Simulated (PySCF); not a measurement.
# CH₁₁O₂PSi₃: what the fields show

```yaml
atoms:
  - { symbol: C, position_ang: [-1.1675, -0.9906, -1.9021] }
  - { symbol: Si, position_ang: [-0.4843, -0.0939, -0.3602] }
  - { symbol: Si, position_ang: [-1.3509, 2.0369, 0.0016] }
  - { symbol: P, position_ang: [-0.6725, -1.5963, 1.3340] }
  - { symbol: O, position_ang: [1.1182, 0.0745, -0.6234] }
  - { symbol: Si, position_ang: [2.6051, 0.0583, 0.0398] }
  - { symbol: O, position_ang: [2.5972, -0.6589, 1.4911] }
  - { symbol: H, position_ang: [-2.2438, -1.1158, -1.8262] }
  - { symbol: H, position_ang: [-0.7277, -1.9778, -2.0205] }
  - { symbol: H, position_ang: [-0.9619, -0.4267, -2.8067] }
  - { symbol: H, position_ang: [-0.7093, 3.0804, -0.8036] }
  - { symbol: H, position_ang: [-1.2438, 2.4677, 1.4024] }
  - { symbol: H, position_ang: [-2.7833, 2.0774, -0.3232] }
  - { symbol: H, position_ang: [-0.5087, -0.6596, 2.3406] }
  - { symbol: H, position_ang: [-2.0517, -1.5229, 1.4086] }
  - { symbol: H, position_ang: [3.4046, -0.6560, -0.9465] }
  - { symbol: H, position_ang: [2.9703, 1.4269, 0.3603] }
  - { symbol: H, position_ang: [2.2011, -1.5173, 1.6290] }
```

Geometry: GFN2-xTB.

The calculation used PBE0/pcSseg-1, SCF density, gas phase, non-relativistic (PySCF 2.14.0).

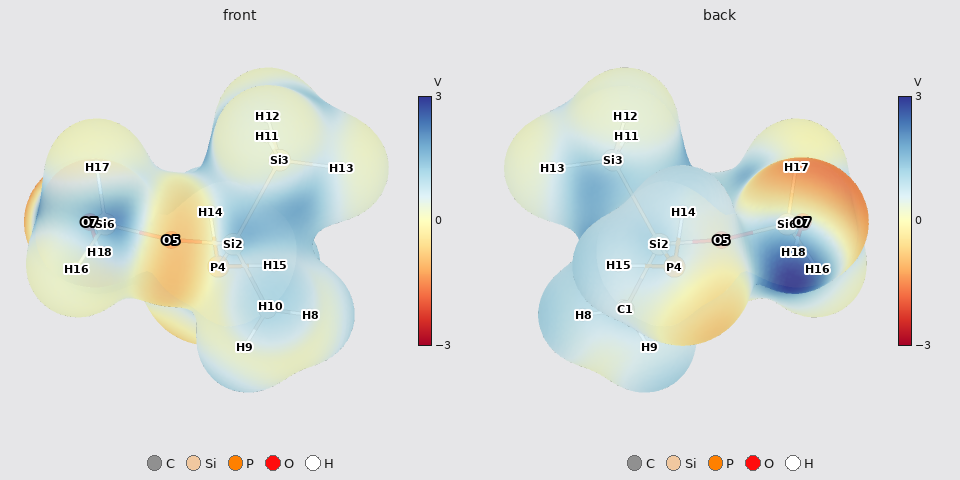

Figure 1. The electrostatic potential painted on the density surface at 0.004 e/bohr³, seen from the front and from behind; red is negative and blue positive.

> Where is the surface potential most negative and most positive?

The most negative region (about −1.6 V) lies over O7, the most positive (about +2.8 V) over H18. O7 is a likely acceptor of a hydrogen bond.

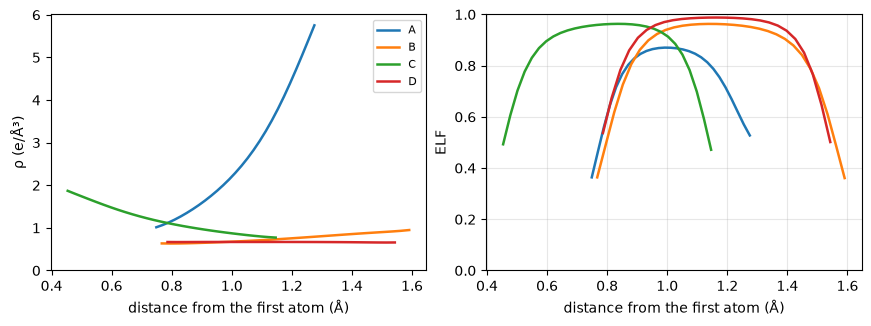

Figure 2. Total electron density and ELF along straight lines between neighbouring atoms. The curves leave out the atomic cores.

> Which curve belongs to which contact (C–Si, Si–O, Si–P and Si–Si)? The first atom named is at distance zero.

Curve A: Si–O (1.62 Å): ρ is about 1.2 e/Å³ halfway; the ELF peaks at about 0.85 between the atoms; a polar covalent bond. Curve B: Si–P (2.27 Å): the density is about 0.73 e/Å³ at the midpoint, with its minimum of 0.63 e/Å³ about 0.8 Å from Si; the ELF peaks at about 0.95 between the atoms; a covalent bond. Curve C: C–Si (1.91 Å): the density is about 0.91 e/Å³ at the midpoint; the ELF peaks at about 0.95 between the atoms: a covalent bond. Curve D: Si–Si (2.33 Å): the density is about 0.67 e/Å³ at the midpoint; the ELF peaks at about 1 between the atoms, as expected for a shared electron pair.

Timing: the PBE0/pcSseg-1 NMR shielding run behind this (18 atoms in its input) took 76 s of wall time on one thread of Arm Neoverse N1, with a peak memory of 0.89 GiB. The host was shared, so the time is rough.
